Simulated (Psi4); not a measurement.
**C3H6O3 (1,3,5-trioxane) at HF/def2-SVP**

What is the energy change on altering one bond length of C3H6O3 (1,3,5-trioxane) at HF/def2-SVP? 

The results are computed with Psi4 1.11.

1 further run of the same task is left out (set aside as unsound or not needed).

### Step 1. Starting point

C3H6O3 has 12 atoms, charge 0, and is taken as a singlet. SMILES: `C1OCOCO1`. Geometry: relaxed at PBE0-D4/def2-TZVP. The six-membered ring is boat-like, not the chair, which as a rule lies lower.

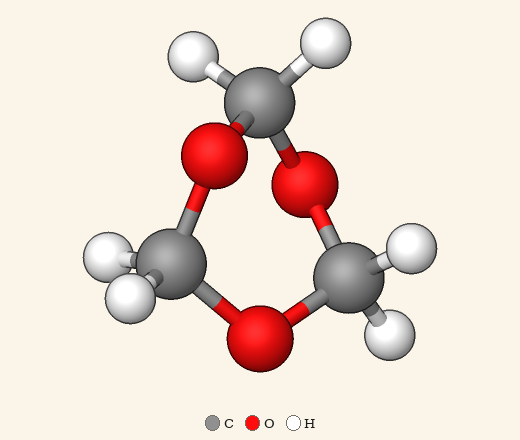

Viewed from a chosen angle; carbon grey, oxygen red, hydrogen white.

### Step 2. Energy and gradient at HF/def2-SVP

Input file c3h6o3.xyz:

```xyz
12
C3H6O3
C     -0.908600    -0.603100     0.776800
O      0.282700    -0.252400     1.436900
C      1.174400     0.367100     0.543000
O      1.015900    -0.147200    -0.747600
C     -0.237900     0.214400    -1.266900
O     -1.194600     0.309800    -0.243100
H     -0.823100    -1.619600     0.365200
H     -1.720800    -0.556600     1.501700
H      2.189000     0.139800     0.869000
H      1.009000     1.454600     0.542700
H     -0.501500    -0.561900    -1.995500
H     -0.207400     1.199600    -1.748200
```

Input file job.py:

```python
import psi4

psi4.set_memory('1600 MB')
psi4.set_num_threads(1)
psi4.set_output_file('c3h6o3.out', False)

with open('c3h6o3.xyz') as f:
    atoms = ''.join(f.readlines()[2:])
molecule = psi4.geometry('0 1\n' + atoms + 'symmetry c1\nno_reorient\nno_com')

psi4.set_options(dict(puream=True, e_convergence=1e-09, d_convergence=1e-08, scf_type='pk'))

energy_value, wavefunction = psi4.gradient("hf/def2-SVP", return_wfn=True)
psi4.oeprop(wavefunction, "MAYER_INDICES", "QUADRUPOLE", "WIBERG_LOWDIN_INDICES", title="HF")
print('gradient / Eh bohr^-1')
print(energy_value.np.round(6))
print(f'energy = {wavefunction.energy():.10f} Eh')
for k, v in sorted(psi4.core.scalar_variables().items()):
    print(f'{k:45s} {v:18.10f}')
```

Command:

```sh
$ python job.py
```

c3h6o3.out:

```text
[...]
  Running in c1 symmetry.
[...]
  Nuclear repulsion =  272.881803250497001
[...]
  Multiplicity = 1
[...]
  Nalpha       = 24
  Nbeta        = 24
[...]
    Number of basis functions: 114
[...]
   @RHF iter   1:  -341.28121638203407   -4.01232e-01   4.05116e-03 ADIIS/DIIS
[...]
   @RHF iter  11:  -341.38781129549324   -2.38742e-12   3.65056e-09 DIIS
[...]
  @RHF Final Energy:  -341.38781129549324
   => Energetics <=
    Nuclear Repulsion Energy =            272.8818032504970006
    One-Electron Energy =               -1009.0158729968941316
    Two-Electron Energy =                 394.7462584509038948
    Total Energy =                       -341.3878112954932362
[...]
  -Total Gradient:
     Atom            X                  Y                   Z
    ------   -----------------  -----------------  -----------------
       1        0.002364068519    -0.005042356663    -0.007162765529
       2        0.004910498597    -0.004434465823     0.025496707397
       3       -0.004528780448     0.006974676344    -0.003848226618
       4        0.018069365964    -0.013403373578    -0.012938144009
       5        0.000325233520    -0.000321348140     0.001572189636
       6       -0.020633544106     0.015709152348    -0.000481540515
       7        0.000677129861    -0.004728979286    -0.002243786250
       8       -0.002542662935     0.001074156361     0.002587831322
       9        0.003245181957    -0.001701462171     0.001009394441
      10       -0.001145440536     0.005159103254    -0.000186820763
      11        0.000619240351    -0.004171283536    -0.002857339161
      12       -0.001360290744     0.004886180891    -0.000947499950
[...]
 Multipole Moments:
 ------------------------------------------------------------------------------------
     Multipole            Electronic (a.u.)      Nuclear  (a.u.)        Total (a.u.)
 ------------------------------------------------------------------------------------
 L = 1.  Multiply by 2.5417464519 to convert [e a0] to [Debye]
 Dipole X            :         -1.8514585            1.7850353           -0.0664232
 Dipole Y            :          1.5564451           -1.4968521            0.0595931
 Dipole Z            :         -6.8101585            6.4664538           -0.3437046
 Magnitude           :                                                    0.3551003
 L = 2.  Multiply by 1.3450342976 to convert [e a0^2] to [Debye ang]
 Quadrupole XX       :       -182.3525333          155.7823099          -26.5702235
 Quadrupole XY       :        -14.8929258           17.6350250            2.7420992
[...]
```

On the terminal:

```text
gradient / Eh bohr^-1
[[ 0.002364 -0.005042 -0.007163]
 [ 0.00491  -0.004434  0.025497]
 [-0.004529  0.006975 -0.003848]
 [ 0.018069 -0.013403 -0.012938]
 [ 0.000325 -0.000321  0.001572]
 [-0.020634  0.015709 -0.000482]
 [ 0.000677 -0.004729 -0.002244]
 [-0.002543  0.001074  0.002588]
 [ 0.003245 -0.001701  0.001009]
 [-0.001145  0.005159 -0.000187]
 [ 0.000619 -0.004171 -0.002857]
 [-0.00136   0.004886 -0.000947]]
energy = -341.3878112955 Eh
CURRENT ENERGY                                   -341.3878112955
CURRENT REFERENCE ENERGY                         -341.3878112955
DD SOLVATION ENERGY                                 0.0000000000
HF KINETIC ENERGY                                 340.2697205213
HF POTENTIAL ENERGY                              -681.6575318168
HF TOTAL ENERGY                                  -341.3878112955
HF VIRIAL RATIO                                     2.0032858956
NUCLEAR REPULSION ENERGY                          272.8818032505
ONE-ELECTRON ENERGY                             -1009.0158729969
PCM POLARIZATION ENERGY                             0.0000000000
PE ENERGY                                           0.0000000000
SCF ITERATION ENERGY                             -341.3878112955
SCF ITERATIONS                                     11.0000000000
SCF TOTAL ENERGY                                 -341.3878112955
TWO-ELECTRON ENERGY                               394.7462584509
```

Wall time 11 s (1 thread of Intel Xeon Platinum 8375C at 2.90GHz (Ice Lake), shared host); peak memory 0.51 GiB.

### Step 3. The distorted shape: a single-point energy at HF/def2-SVP

Input file job.py:

```python
import psi4

psi4.set_memory('1600 MB')
psi4.set_num_threads(1)
psi4.set_output_file('psi4.out', False)

geom = psi4.geometry("""
0 1
C     -1.011200     0.616703     1.270721
O      0.180100     0.967403     1.930821
C      1.071800     1.586903     1.036921
O      0.913300     1.072603    -0.253679
C     -0.340500     1.434203    -0.772979
O     -1.297200     1.529603     0.250821
H     -0.823100    -1.619600     0.365200
H     -1.823400     0.663203     1.995621
H      2.086400     1.359603     1.362921
H      0.906400     2.674403     1.036621
H     -0.604100     0.657903    -1.501579
H     -0.310000     2.419403    -1.254279
units angstrom
symmetry c1
""")

psi4.set_options({
    'basis': 'def2-SVP',
    'puream': True,
    'e_convergence': 1e-09,
    'd_convergence': 1e-08,
    'scf_type': 'pk',
})

E, wfn = psi4.energy('scf', molecule=geom, return_wfn=True)
print(f'total energy {E:.8f} hartree = {E * 27.211386:.5f} eV')
for k, v in sorted(psi4.core.scalar_variables().items()):
    print(f'{k:45s} {v:18.10f}')
```

Command:

```sh
$ python job.py
```

psi4.out:

```text
[...]
  Running in c1 symmetry.
[...]
  Nuclear repulsion =  268.714134046145773
[...]
  Multiplicity = 1
[...]
  Nalpha       = 24
  Nbeta        = 24
[...]
    Number of basis functions: 114
[...]
   @RHF iter   1:  -341.07759855301902   -6.12579e-01   4.04633e-03 ADIIS/DIIS
[...]
   @RHF iter  13:  -341.18991121718068   -4.32010e-12   3.69977e-09 DIIS
[...]
    Orbital Energies [Eh]
    ---------------------
    Doubly Occupied:
       1A    -20.629357     2A    -20.618220     3A    -20.593429
       4A    -11.440894     5A    -11.368604     6A    -11.368260
       7A     -1.505479     8A     -1.394015     9A     -1.380974
      10A     -0.986108    11A     -0.983946    12A     -0.800673
      13A     -0.772417    14A     -0.768813    15A     -0.738011
      16A     -0.658459    17A     -0.640858    18A     -0.628981
      19A     -0.600446    20A     -0.571709    21A     -0.543861
      22A     -0.490923    23A     -0.472355    24A     -0.311426
[...]
  @RHF Final Energy:  -341.18991121718068
   => Energetics <=
    Nuclear Repulsion Energy =            268.7141340461457730
    One-Electron Energy =                -999.2716524008811803
    Two-Electron Energy =                 389.3676071375547281
    Total Energy =                       -341.1899112171806792
[...]
 Multipole Moments:
 ------------------------------------------------------------------------------------
     Multipole            Electronic (a.u.)      Nuclear  (a.u.)        Total (a.u.)
 ------------------------------------------------------------------------------------
 L = 1.  Multiply by 2.5417464519 to convert [e a0] to [Debye]
 Dipole X            :          0.1814050           -0.0828705            0.0985344
 Dipole Y            :          2.2517301           -0.9118801            1.3398500
 Dipole Z            :          1.2578820           -1.3231603           -0.0652783
 Magnitude           :                                                    1.3450533
[...]
```

On the terminal:

```text
total energy -341.18991122 hartree = -9284.25037 eV
CURRENT ENERGY                                   -341.1899112172
CURRENT REFERENCE ENERGY                         -341.1899112172
DD SOLVATION ENERGY                                 0.0000000000
HF KINETIC ENERGY                                 339.6606334864
HF POTENTIAL ENERGY                              -680.8505447036
HF TOTAL ENERGY                                  -341.1899112172
HF VIRIAL RATIO                                     2.0045023697
NUCLEAR REPULSION ENERGY                          268.7141340461
ONE-ELECTRON ENERGY                              -999.2716524009
PCM POLARIZATION ENERGY                             0.0000000000
PE ENERGY                                           0.0000000000
SCF ITERATION ENERGY                             -341.1899112172
SCF ITERATIONS                                     13.0000000000
SCF TOTAL ENERGY                                 -341.1899112172
TWO-ELECTRON ENERGY                               389.3676071376
```

Run time: 5.1 s. Hardware: 1 thread of Intel Xeon Platinum 8375C at 2.90GHz (Ice Lake), shared host; peak memory 0.51 GiB.

### Step 4. What came out

At HF/def2-SVP:

| quantity | value |
| --- | --- |
| first shape: total energy | -341.38781 Eh |
| first shape: dipole moment | 0.90 D |
| first shape: HOMO energy | -11.62 eV |
| first shape: LUMO energy | 5.04 eV |
| first shape: HOMO–LUMO gap | 16.66 eV |
| first shape: largest force on an atom | 1.355 eV/Å |
| distorted shape: total energy | -341.18991 Eh |
| distorted shape: dipole moment | 3.42 D |
| distorted shape: HOMO energy | -8.47 eV |
| distorted shape: LUMO energy | 0.76 eV |
| distorted shape: HOMO–LUMO gap | 9.24 eV |
| energy change with the C1–H7 bond stretched from 1.100 to 2.420 Å | 5.385 eV |

One bond (distorted shape) is far stretched, which a spin-restricted single reference describes badly; a broken-symmetry solution may lie lower. With the C1–H7 bond stretched from 1.100 to 2.420 Å the energy rises by 5.39 eV (520 kJ/mol). The first shape isn't relaxed at this level, so the change isn't measured from a minimum. A restricted reference can't describe the breaking bond well at this length. The largest force (first shape) is 1.35 eV/Å: the shape isn't a stationary point for this species at this level.
